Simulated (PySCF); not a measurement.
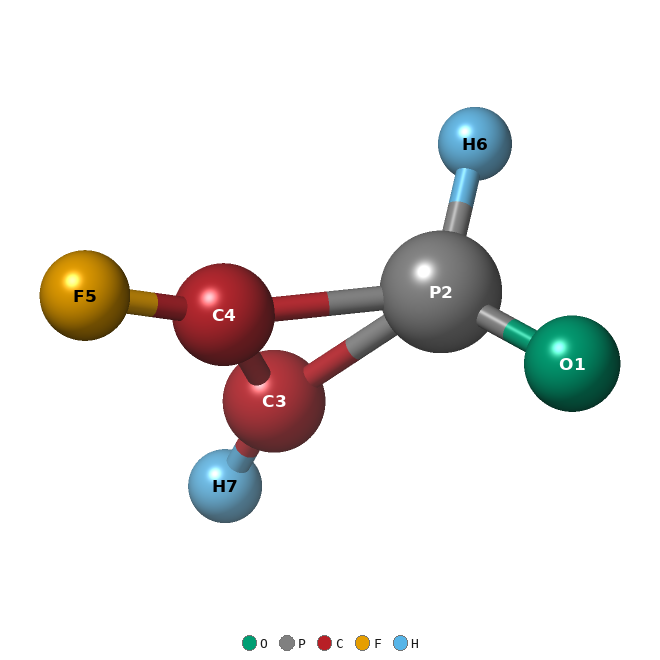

The geometry was computed by an optimisation with GFN2-xTB. No frequency run is at hand to confirm it as a minimum. Properties computed with B3LYP/pcJ-1 indirect spin-spin coupling, non-relativistic, gas phase (PySCF 2.14.0). Isotopes: 13C, 19F, 1H, 17O, 31P.

Give the spin–spin coupling constants of these pairs, with the number of bonds between them: O1/P2, P2/C4, C3/C4, C3/H7, C4/F5, O1/H6, P2/F5, C3/H6, C3/F5, O1/H7, F5/H7, F5/H6, H6/H7.

```json
{"pair": "O1, P2", "bonds apart": "1", "J (Hz)": "268.6"}
{"pair": "P2, C4", "bonds apart": "1", "J (Hz)": "−9.0"}
{"pair": "C3, C4", "bonds apart": "1", "J (Hz)": "32.1"}
{"pair": "C3, H7", "bonds apart": "1", "J (Hz)": "213.2"}
{"pair": "C4, F5", "bonds apart": "1", "J (Hz)": "−593.3"}
{"pair": "O1, H6", "bonds apart": "2", "J (Hz)": "−2.0"}
{"pair": "P2, F5", "bonds apart": "2", "J (Hz)": "31.5"}
{"pair": "C3, H6", "bonds apart": "2", "J (Hz)": "8.3"}
{"pair": "C3, F5", "bonds apart": "2", "J (Hz)": "−44.6"}
{"pair": "O1, H7", "bonds apart": "3", "J (Hz)": "−0.5"}
{"pair": "F5, H7", "bonds apart": "3", "J (Hz)": "8.0"}
{"pair": "F5, H6", "bonds apart": "3", "J (Hz)": "−0.8"}
{"pair": "H6, H7", "bonds apart": "3", "J (Hz)": "−4.1"}
```

Density functionals are unreliable for couplings to fluorine, so those rows may be far off.

The geometry is semi-empirical. Around P such bond lengths and angles can be off by a tenth of an ångström or more and by several degrees, and values that hang on the shape move with them.

Time and hardware: the B3LYP/pcJ-1 indirect spin-spin coupling run behind this (7 atoms in its input) took 18 s of wall time on one thread (processor not recorded).
